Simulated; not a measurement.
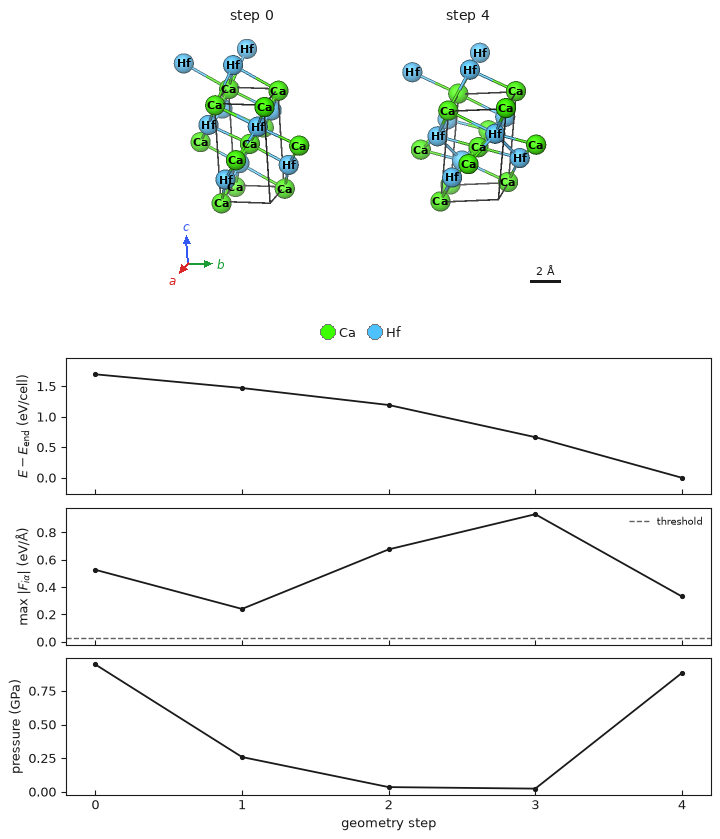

First and last geometry of a relaxation of crystalline CaHf (a generated structure, set up in P1) (coarse preliminary run), with the history of the run. The picture is a ball-and-stick view of the cell of the calculation, reduced to other axes, seen slightly off an axis. Lengths and directions refer to the drawn axes.

Method: DFT PBE, scalar-relativistic, plane waves, PAW.

Input file:
```yaml
crystal:
  lattice:
    - [0.0268745362, -3.1966405443, -3.1746977092]
    - [-3.0609284191, 0.0032180308, -3.1510412038]
    - [3.0721280711, 3.1368706802, -6.3165000905]
  atoms:
    - { symbol: Ca, position: [1.0225179815, 0.9570776968, -0.0129094798] }
    - { symbol: Ca, position: [0.5020862548, 0.5315639878, 0.5066448287] }
    - { symbol: Hf, position: [0.2066957789, 0.2490195121, 0.2730828841] }
    - { symbol: Hf, position: [0.7686999848, 0.7623388033, 0.733181767] }
basis:
  ecutwfc: 420
kpoints:
  mp_grid: { grid: [6, 6, 6] }
hamiltonian:
  xc: pbe
scf:
  occupations: { method: gaussian, width: 0.2 }
  lower_state_search: "off"
output:
  forces: true
  stress: true
  eigenvalues: true
relax:
  adjacent_minimum: "off"
  f_tol: 0.025
  max_steps: 60
  cell: { stress_tol: 0.25 }
```

Command:
```bash
dft run input.yaml --threads 1 --pin off --max-ram 2560MiB --backend cpu --events-out ev --progress --plain --runs-dir out
```

Q: Did the run converge, and what did it change?

A: The run was cut off at its time limit before the relaxation converged, so the last structure is only a point on the way. The atom that moves furthest relative to the cell is Hf4 (0.35 Å along [0 2 −3]). By element the largest moves are Hf 0.35 Å, Ca 0.29 Å. The volume changes by −0.3 %, with a 4.393 → 4.294 Å (−2.2 %), b 4.447 → 5.109 Å (+14.9 %), c 7.580 → 7.140 Å (−5.8 %), α 74.5° → 65.0°, β 74.7° → 75.2°, γ 61.3° → 60.3°. Some distances before and after: Hf3–Hf4 4.054 → 3.000 Å, Ca1–Hf3 3.070 → 3.490 Å, Ca1–Hf4 3.029 → 3.402 Å, Ca1–Hf4 (another image) 3.190 → 3.540 Å. New near contacts form: Hf3–Hf4 (4.05 → 3.00 Å). Among the angles between lasting bonds that change: Ca2–Hf4–Ca2 93.1° → 120.5°, Hf4–Ca2–Hf4 93.1° → 120.5°, Hf3–Ca2–Hf4 85.1° → 60.2°. The space group stays P1 (No. 1). Over 4 geometry steps the energy falls by 1.697 eV per cell of the calculation. The largest force component goes from 0.53 to 0.33 eV/Å. The pressure goes from 0.95 to 0.88 GPa.

Cost: the PBE cell relaxation behind this (4 atoms in its input) was stopped at its time limit after 9.8 min of wall time on one thread of Arm Neoverse V1, with a peak memory of 0.7 GiB. The host was shared, and the program was a development build.
